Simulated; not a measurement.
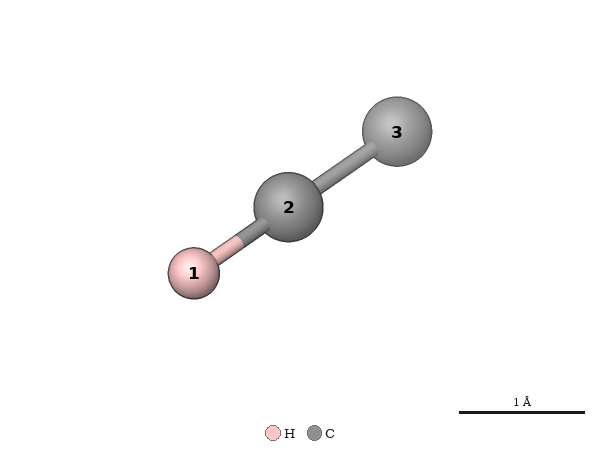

Simulated data, not a measurement (program: the program).

Orthographic view. Distant atoms are faded towards the background colour. State: neutral, doublet. Geometry: a fixed input geometry, not necessarily a minimum.

Write a Z-matrix (Å, degrees) in the order of the atom numbers, with these reference atoms: 2 to 1; 3 to 2, 1.

```
H  
C    1   1.066
C    2   1.220   1   179.9
```
